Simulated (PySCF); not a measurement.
## Electronic structure of C3H5ClFGa (SMILES C=C[CH2][Ga]([F])[Cl]) in real space

```yaml
atoms:
  - { symbol: C, position_ang: [-1.6654, -0.7462, 0.7722] }
  - { symbol: C, position_ang: [-0.8499, -0.4591, -0.2333] }
  - { symbol: C, position_ang: [-0.0590, 0.7846, -0.3225] }
  - { symbol: Ga, position_ang: [1.9223, 0.3716, 0.2021] }
  - { symbol: F, position_ang: [2.1267, -1.2727, 0.8363] }
  - { symbol: Cl, position_ang: [3.7177, 1.4674, 0.1285] }
  - { symbol: H, position_ang: [-1.7997, -0.0724, 1.6036] }
  - { symbol: H, position_ang: [-2.2347, -1.6589, 0.7944] }
  - { symbol: H, position_ang: [-0.7289, -1.1592, -1.0512] }
  - { symbol: H, position_ang: [-0.4107, 1.5574, 0.3648] }
  - { symbol: H, position_ang: [-0.0130, 1.1902, -1.3359] }
```

Geometry: GFN2-xTB.

All numbers below come from PySCF 2.14.0, CAM-B3LYP/def2-SVPD, SCF density, gas phase.

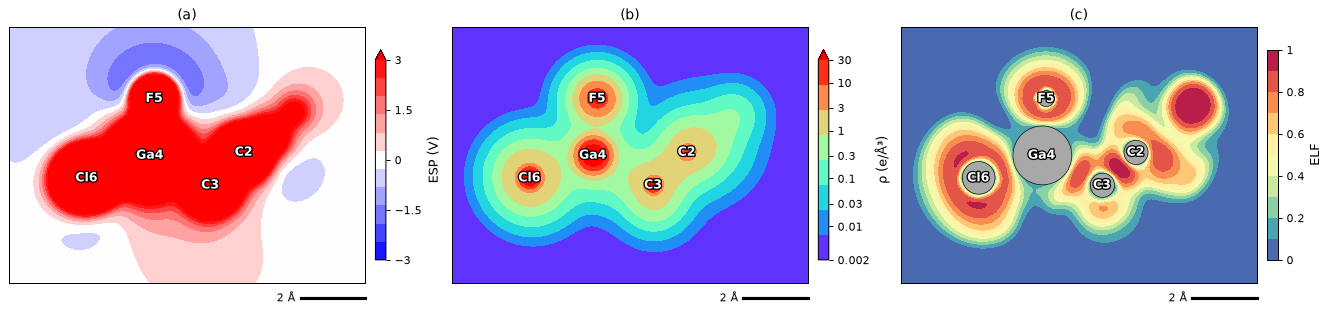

Figure 1. (a) electrostatic potential; (b) electron density; (c) electron localisation function on the plane of atoms C3, Ga4 and F5. Grey discs cover the atomic cores in the ELF map.

> What do the fields say about this system?

- Atoms in the plane: C, Ga, F and Cl.
- Ga–F (1.77 Å): ρ is about 0.8 e/Å³ halfway; the ELF peaks at about 0.80 in the valence shell of F, 0.5 Å from its nucleus, and is about 0.15 at the midpoint.
- C–Ga (2.09 Å): ρ is about 0.66 e/Å³ halfway; the ELF peaks at about 0.90 in the valence shell of C, 0.8 Å from its nucleus, and is about 0.65 at the midpoint.
- Ga–Cl (2.10 Å): ρ is about 0.74 e/Å³ halfway; the ELF peaks at about 0.85 in the valence shell of Cl, 0.8 Å from its nucleus, and is about 0.55 at the midpoint.
- C–C (1.48 Å): ρ is about 1.8 e/Å³ halfway; the ELF peaks at about 0.95 between the atoms: a covalent bond.
- The ELF also peaks beside Cl6 and F5, away from the bonds: lone-pair regions.
- In this plane, outside the dense part of the molecule, the potential is most negative (−1.8 V) near F5.

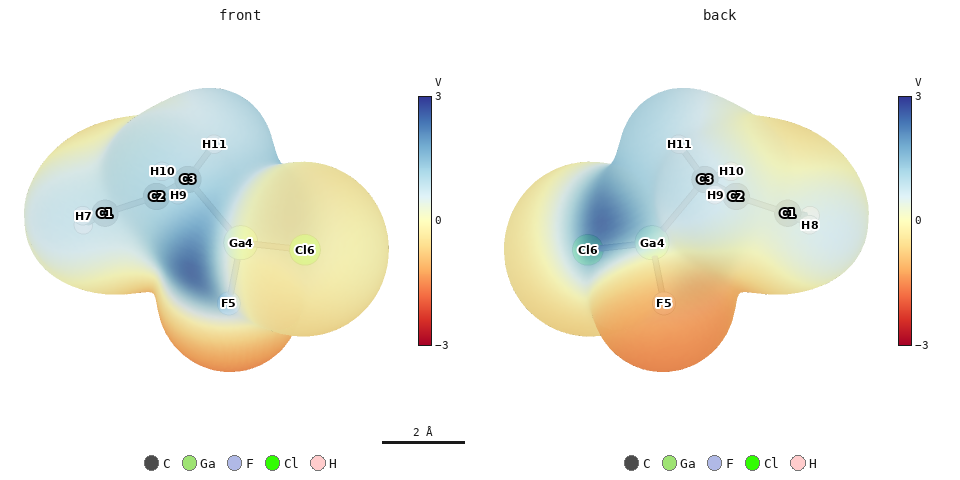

Figure 2. The molecular electrostatic potential painted on the density surface at 0.001 e/bohr³, seen from the front and from behind; the colour scale runs from red (negative) to blue (positive).

> Where is the surface potential most negative and most positive?

The most negative region (about −1.5 V) lies over F5, the most positive (about +2.4 V) over Ga4.

> How polar is the molecule by this calculation?

Its dipole moment is 3.00 D.

Time and hardware: the TDDFT CAM-B3LYP/def2-SVPD run behind this (11 atoms in its input) needed 62 s on one thread of Arm Neoverse V1, with a peak memory of 0.77 GiB. The host was shared with other jobs, which can slow a run.
